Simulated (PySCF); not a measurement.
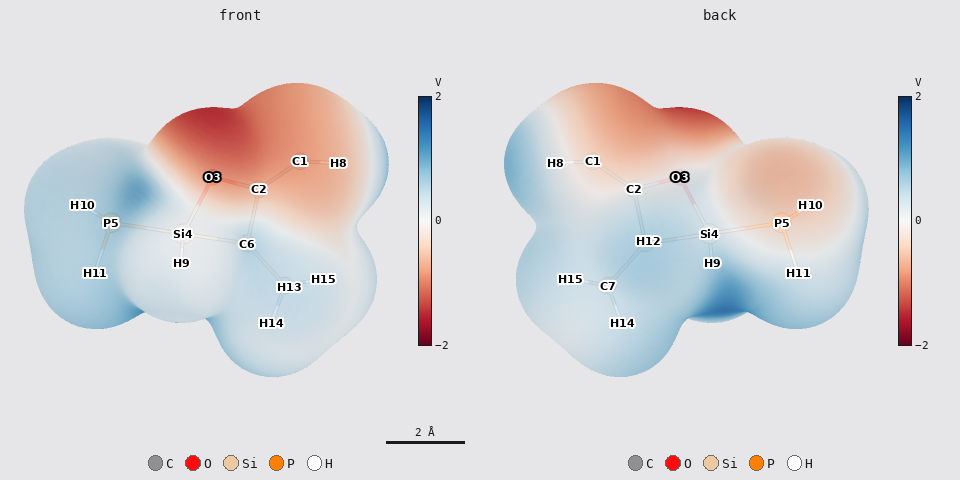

C4H8OPSi (doublet). The electrostatic potential painted on the density surface at 0.001 e/bohr³, seen from the front and from behind; red is negative and blue positive.

Geometry: GFN2-xTB.

Computed with UKS B3LYP, pcH-1 on C H O P Si, non-relativistic, mean-field spin-orbit, GIAO in PySCF 2.14.0, density-fitted response routines.

```xyz
15

C    -1.5076    0.0730    2.2158
C    -0.5927   -0.0795    1.3320
O     0.7523   -0.3560    1.5432
Si    1.2284   -0.2606   -0.0501
P     2.0673   -2.2078   -0.7454
C    -0.6661   -0.0016   -0.2112
C    -1.2239    1.2934   -0.7572
H    -2.5460    0.2792    2.2661
H     1.9977    0.9715   -0.2536
H     3.2876   -2.0110   -0.1233
H     2.5232   -1.6978   -1.9485
H    -1.2299   -0.8528   -0.5968
H    -0.6993    2.1471   -0.3344
H    -1.1136    1.3213   -1.8400
H    -2.2819    1.3896   -0.5185
```

Describe the electrostatic potential map.

Answer. The most negative region (about −1.5 V) lies over O3, the most positive (about +1.4 V) over Si4. O3 is a likely acceptor of a hydrogen bond.

Cost: the PySCF run behind this (15 atoms in its input) took 91 s on one thread of Arm Neoverse V2, with a peak memory of 0.98 GiB. The host was shared, so the time is rough.
